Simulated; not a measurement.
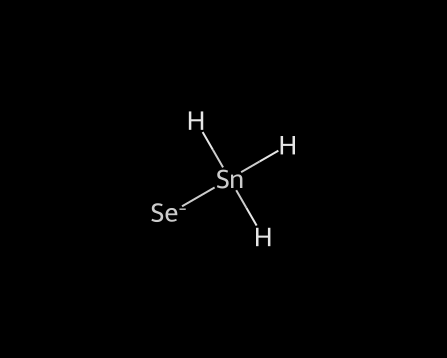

(Drawn from a calculation with the program.)

Charge −1, singlet.

Question: Give its SMILES.

Answer: [Se-][SnH3]

Question: What is the molecular formula?

Answer: H3SeSn, charge -1.

Time and hardware: the PBE0-D4/def2-TZVPD relaxation behind this (5 atoms in its input) took 16 s of wall time on 2 threads of Arm Neoverse V2. The host was shared, and the program was a development build.
